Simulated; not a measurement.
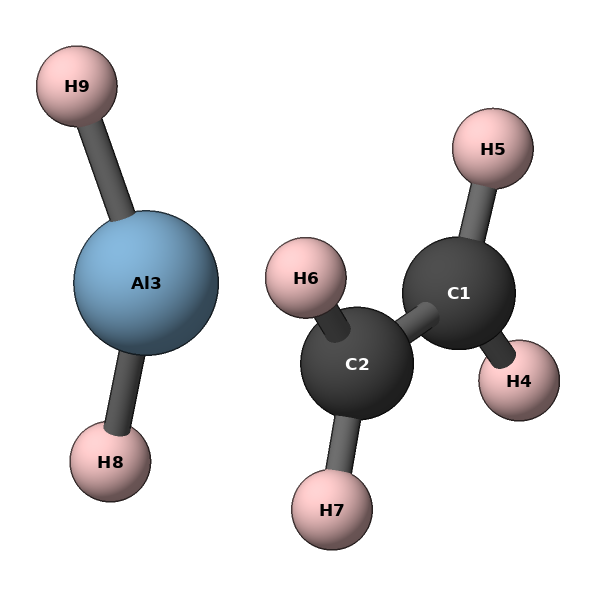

The questions are on Mulliken charges. Charge +1, singlet. The geometry was computed by an optimisation with PBE0-D4/def2-TZVP. No frequency run is at hand to confirm it as a minimum. Properties computed with RKS PBE0-D4/def2-TZVP.

Give the Mulliken charges atom by atom.

| atom | value (e) |
| --- | --- |
| C1 | −0.23 |
| C2 | −0.23 |
| Al3 | 0.50 |
| H4 | 0.23 |
| H5 | 0.23 |
| H6 | 0.23 |
| H7 | 0.23 |
| H8 | 0.03 |
| H9 | 0.03 |

Mulliken values depend strongly on the basis set and can even reverse the polarity of a bond.

Cost: the PBE0-D4/def2-TZVP run behind this (9 atoms in its input) needed 13 s of wall time on 2 threads of Arm Neoverse V1. The host was shared, and the program was a development build.
